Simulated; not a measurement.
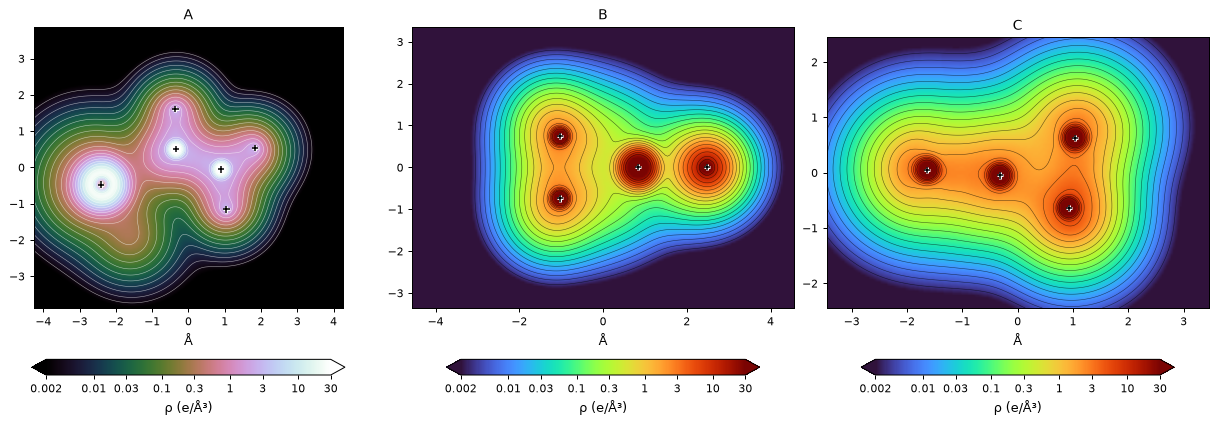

The electron density of 3 systems, each on a plane through atoms (crosses mark nuclei in the plane).

The calculation used isolated molecule in a Gaussian basis; Kohn-Sham density functional theory, functional PBE0.

System 1: C2H4NaSn (doublet), the plane of atoms C1, C2 and H7. Geometry: PBE-D3(BJ)/def2-SVP; core potentials replace the inner electrons of Sn.

```
atom    x (Å)    y (Å)    z (Å)
   C   0.5000   0.0896  -1.3912
   C   0.8261  -0.2723  -0.1141
  Na   0.7233   2.4145  -0.3025
  Sn   1.6649   1.3065  -2.9257
   H  -0.4332  -0.3691  -1.7818
   H   0.2208  -0.9758   0.4908
   H   1.7765   0.0562   0.3579
   H   2.5772   2.0834  -1.4615
```

System 2: C3N (SMILES [C]=C1[C]=N1) (doublet), the molecular plane. Geometry: PBE0-D3(BJ)/def2-SVP.

| atom | x (Å) | y (Å) | z (Å) |
| --- | --- | --- | --- |
| C | -0.0464 | -0.4109 | 0.0117 |
| C | 0.4539 | -1.2983 | 0.8521 |
| C | 0.1515 | 0.8377 | -0.8392 |
| N | -0.9641 | 0.2238 | -0.7954 |

System 3: C2H4AlF (charge +1, doublet), the plane of atoms C2, Al3 and F4. Geometry: PBE-D3(BJ)/def2-SVP.

```
atom    x (Å)    y (Å)    z (Å)
   C   0.5817   1.0393   0.1964
   C  -0.4267   0.1282   0.7931
  Al  -0.8917   0.6044  -1.1114
   F  -1.7387   0.6225  -2.5153
   H  -0.1912  -0.9494   0.8991
   H   0.5778   2.1120   0.4743
   H  -1.1697   0.5329   1.5087
   H   1.5565   0.6297  -0.1350
```

> Which map belongs to which system?

Panel A is system 1, C2H4NaSn: the plane holds C, Sn and H. C–C (1.37 Å): ρ is about 2.2 e/Å³ halfway. Panel B is system 3, C2H4AlF: the plane holds C, Al and F. C–C (1.48 Å): ρ is about 1.8 e/Å³ halfway. Panel C is system 2, C3N: the plane holds C and N. C–N (1.27 Å): ρ at the midpoint is about 2.9 e/Å³.

Cost: 3 timed runs behind this (inputs of 4 to 8 atoms) needed 7.5 to 16 s of wall time each, on 1 to 2 threads of Arm Neoverse V1 or Intel Xeon Platinum 8375C (Ice Lake). Launch command of the longest: `dft run input.yaml --threads 2 --pin off --max-ram 4350MiB --events-out events.jsonl --progress --plain --runs-dir runs`. The hosts were shared, so the times are rough. The program was a development build.
